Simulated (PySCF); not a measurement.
**C₆H₁₃OPSi: density, localisation and related maps**

Input file:

```
{"job": {"kind": "nmr", "xc": "PBE0", "basis": "pcSseg-1"}, "charge": 0, "multiplicity": 1}
C      2.425445     0.991281    -0.172683
C      2.627233    -0.444108     0.283851
C      1.342551    -1.241564     0.120230
P      0.041506    -0.433495     1.134800
O      0.400323    -0.150852     2.533241
C     -1.620964    -0.737915     0.532933
C     -2.850930    -1.543792     0.463979
C     -1.177497     0.485094     0.165042
Si    -1.792402     2.026501    -0.689896
H      3.336415     1.570957    -0.044976
H      2.131088     1.027801    -1.220181
H      1.634984     1.449654     0.425498
H      3.432069    -0.918680    -0.283372
H      2.905944    -0.447703     1.340024
H      1.007000    -1.273529    -0.915533
H      1.465318    -2.261655     0.493985
H     -3.189540    -1.790378     1.470704
H     -2.663468    -2.481829    -0.059586
H     -3.634745    -0.991271    -0.053560
H     -2.567702     1.585989    -1.852649
H     -2.627940     2.786276     0.238139
H     -0.635099     2.812605    -1.119076
```

Command:

```sh
OMP_NUM_THREADS=1 python probes_run.py task.json out
```

Geometry: GFN2-xTB.

All numbers below come from PBE0/pcSseg-1, SCF density, gas phase, non-relativistic in PySCF 2.14.0.

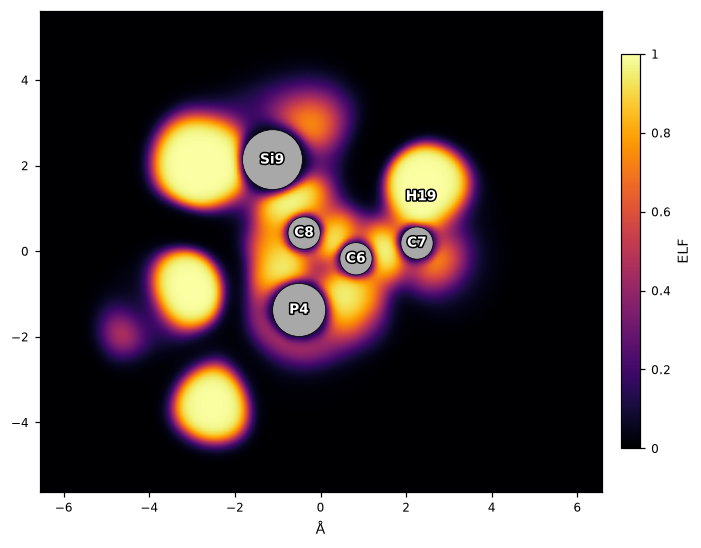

Figure 1. Electron localisation function on the plane of atoms C6, C8 and Si9. Grey discs cover the atomic cores.

What does the map show?

Answer.
- The section cuts through P, C, Si and H sites.
- C–C (1.35 Å): the ELF peaks at about 0.90 between the atoms, as expected for a covalent bond.
- C–P (1.79 Å): the ELF peaks at about 0.80 between the atoms, as expected for a shared electron pair.
- C–Si (1.87 Å): the ELF peaks at about 0.95 between the atoms: a covalent bond.
- C–H (1.09 Å): the ELF climbs to about 1 towards the hydrogen, as it does in any bond to H; an ordinary covalent bond to hydrogen.
- C–C (1.47 Å): the ELF peaks at about 0.95 between the atoms, as expected for a covalent bond.

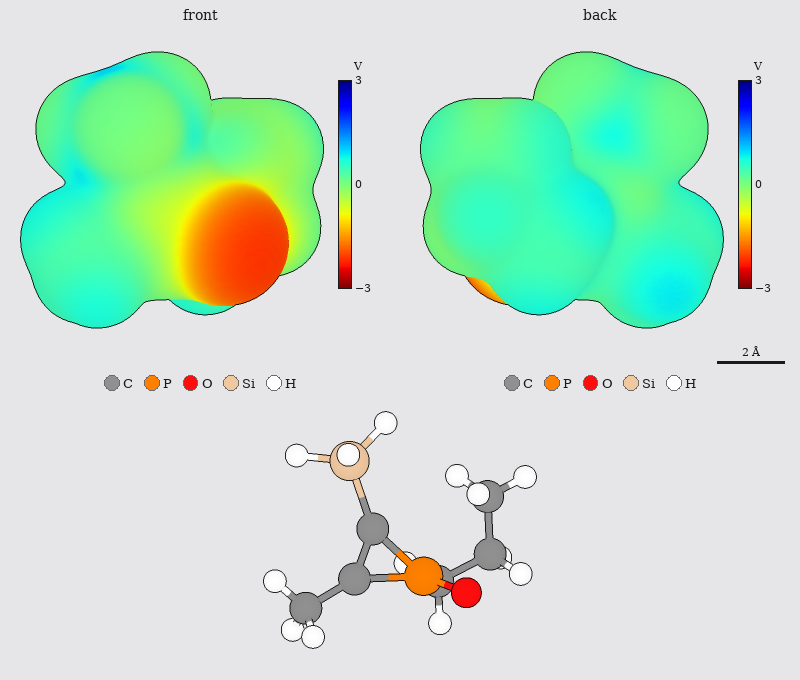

Figure 2. The molecular electrostatic potential painted on the density surface at 0.001 e/bohr³, seen from the front and from behind; the colour scale runs from red (negative) to blue (positive). The bare structure is drawn below in the same view.

Describe the electrostatic potential map.

Answer. The most negative region (about −2.1 V) lies over O5, the most positive (about +0.8 V) over Si9 and H18. O5 is a likely acceptor of a hydrogen bond.

How polar is the molecule by this calculation?

Answer. Its dipole moment is 3.94 D.

Timing: the PBE0/pcSseg-1 NMR shielding run behind this (22 atoms in its input) took 66 s (wall time) on one thread of Arm Neoverse V1, with a peak memory of 1.1 GiB. The host was shared with other jobs, which can slow a run.
